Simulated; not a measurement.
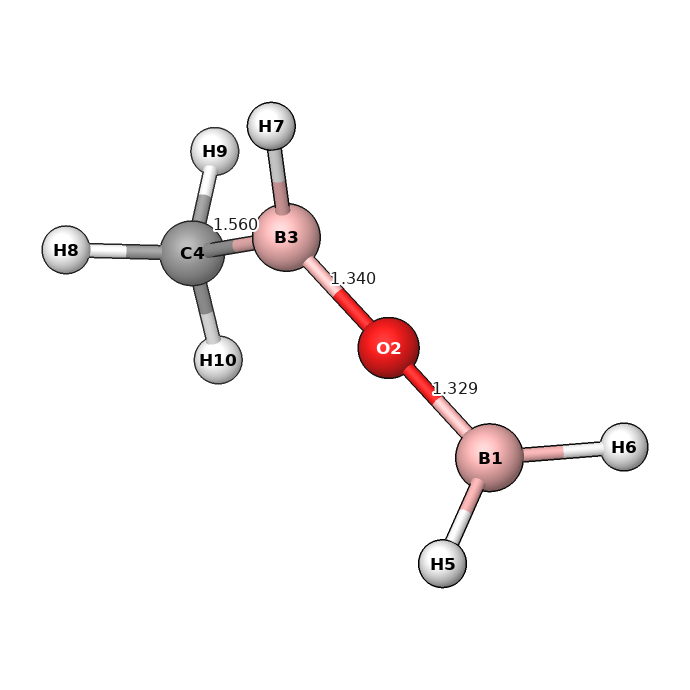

Bond lengths are marked in Å; every bond is drawn as one stick. The computed structure is the end point of a PBE0-D4/def2-TZVP optimisation. No frequency run is at hand to confirm it as a minimum.

**Assign a bond order to each marked bond.**

B1–O2 single; O2–B3 single; B3–C4 single.

**Write the SMILES.**

BOBC

The PBE0-D4/def2-TZVP relaxation behind this (10 atoms in its input) took 29 s of wall time on 2 threads of Arm Neoverse V1. The host was shared, so the time is rough. The program was a development build.
